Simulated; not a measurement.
Run report: Ge, geometry relaxation

The run: geometry relaxation of Ge (Fd-3m, 2 atoms in the cell). Method and program: DFT, r2SCAN, paw_fr, spin-orbit coupling.

The structure was built on a prototype by a generator; it need not be a known phase. The run did not end well.

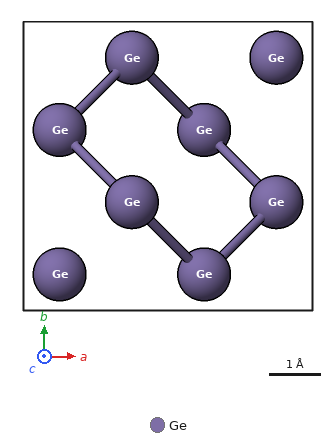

*The structure as given in the input (ball-and-stick view of the cell 4 times as large as that of the calculation, set on its symmetry axes, along the c axis).*

## Input file
```yaml
crystal:
  lattice:
    - [0.0, 2.8360143788, 2.8360143788]
    - [2.8360143788, 0.0, 2.8360143788]
    - [2.8360143788, 2.8360143788, 0.0]
  atoms:
    - { symbol: Ge, position: [-0.125, -0.125, -0.125] }
    - { symbol: Ge, position: [0.125, 0.125, 0.125] }
  symmetry: { detect: false }
kpoints:
  mp_grid: { grid: [10, 10, 10] }
scf:
  occupations: { method: fermi_dirac, width: 0.02 }
hamiltonian:
  xc: r2scan
  pseudopotentials: { kind: paw_fr }
output:
  forces: true
  stress: true
relax:
  f_tol: 0.005
  max_steps: 40
  cell: {}
magnetization:
  noncollinear: true
  spin_orbit: true
```

Launched with:
```bash
dft run input.yaml --threads 2 --pin off --max-ram 4096MiB --backend cpu --events-out ev --progress --plain --runs-dir out
```

## The program's output
```
the start keeps a symmetry that the run doesn't impose, so 2 atoms are moved at random by 1.00e-2 Å, to let the relaxation leave a saddle point. relax.escape_saddle: false keeps them in place
Engine: dft, aarch64-unknown-linux-gnu
Pseudopotentials: kind: paw_fr
Pseudopotential: Ge, paw_fr, valence charge 14, recommended cutoff 500 eV (meta_gga), Ge.paw#standard-fr
Functional definition: r2SCAN
  parameter k0 = 0.174
  parameter k1 = 0.065
  parameter a1 = 4.9479
  exchange = r2scan_x(k0 = k0, k1 = k1, a1 = a1)
  correlation = r2scan_c
non-collinear run that drives no moment, with spin-orbit: no starting moment large enough to seed its density (crystal.atoms[].spin), no starting occupations that ask for one, no magnetisation constraint and no magnetic field, so the semilocal B_xc is pinned to zero
Crystal: 2 atoms, lattice volume = 45.620 Å³
Basis set: ecut = 500 eV, 1139 PW (Γ), exchange–correlation on 120×120×120 points (64 copies of the dense FFT grid, shifted against one another)
Bands: 36, of which v1, the nominal top of the filled ones, is band 28 counted from 1 (27 counted from 0)
Symmetry: 1 space group operations
k-points: 1000
Projection manifold: j_resolved (fully-relativistic pseudo-atomic orbitals)
Non-local potential: Ge, projectors of the file, l = 0: 2, l = 1: 4, l = 2: 6, l = 3: 2
PAW form: soft (Blöchl's): semilocal exchange-correlation on the pseudo side does not see the compensation charge
PAW frozen core: Ge, regenerated for the run's functional (the file was generated under x = pbe(κ = 0.804, μ = 0.2195149727645171), c = pbe(β = 0.06672455060314922))
PAW one-centre angular grid: Ge, 590 points (default); XC on 269 of its mesh's 2687 points in the sphere
Initial density: superposition of atomic densities (chi_scale 0.1, normalization cell)
Initial wavefunctions: pseudopotential atomic-orbital guess
Functional: x = r2scan, c = r2scan; τ floored in thin density (d = 2e-4 eV/Å³)
iter 1 solved again at ethr=1.66e-3 eV; its pass at ethr=3.10e-3 eV (dr2=4.64e-1 eV) is discarded
SCF iter   1: F=—  HF=-8600.283895 eV  |F-HF|=—  |Δ(HF+E_count)|=         —  Δρ=3.60e-2  dr2=4.68e-1  dr2_τ=1.30e-3  dr2_m=1.48e-13 (ungated)  ethr=1.66e-3  |M|=4.15e-8 ∫|m|=1.26e-6 μB  |m|>n=0.0e0 m-floor=0.0e0 τ_xc=0.0e0  β_m=0.30  ⟨swp⟩=1.2  Hψ=217219  notcnv=0
preconditioner: auto → Kerker (q_TF=auto, 2.515 Å⁻¹)  [metal: Δε(μ)=0.032 eV  Ē_g=24.315 eV  σ=0.020 eV  W_gap=0.38  n_scr=14 (ndim 8)  ℏωp=29.1 eV  f_vac=0.000  D(μ)=0.04/eV (n_scr^D=0)]
spin=Noncollinear: Kerker preconditioning applied to the charge; magnetization (m_x, m_y, m_z) channels mix plain (no charge-response kernel on spin).
SCF iter   2: F=—  HF=-8600.302775 eV  |F-HF|=—  |Δ(HF+E_count)|=   1.89e-2  Δρ=2.88e-2  dr2=3.18e-1  dr2_τ=4.17e-4  dr2_m=1.47e-14 (ungated)  ethr=1.66e-3  |M|=3.96e-8 ∫|m|=2.51e-7 μB  |m|>n=0.0e0 m-floor=0.0e0 τ_xc=0.0e0  β_m=0.50  ⟨swp⟩=1.0  Hψ=36000  notcnv=0
preconditioner: auto → none  [insulator: Δε(μ)=0.057 eV  Ē_g=24.330 eV  σ=0.020 eV  W_gap=0.61  n_scr=14 (ndim 8)  ℏωp=29.1 eV  f_vac=0.000  D(μ)=0.03/eV (n_scr^D=0)  ε∞_Penn≈2.4]
```

## What the run reported

```json
{"quantity": "outcome", "value": "stopped at the time limit"}
{"quantity": "space group (tolerance 0.01 Å)", "value": "Fd-3m (227)"}
{"quantity": "hardware", "value": "2 threads of Arm Neoverse V2, 24 GiB of memory available, shared host"}
{"quantity": "wall time", "value": "2.2 min (CPU time 4.3 min)"}
{"quantity": "peak memory", "value": "3.2 GiB"}
```

## What went wrong

Settings chosen away from the usual ones: crystal.symmetry = {"detect": false}, hamiltonian.pseudopotentials = {"kind": "paw_fr"}, magnetization = {"noncollinear": true, "spin_orbit": true}. The run was cut off by its time limit, so the output is incomplete.
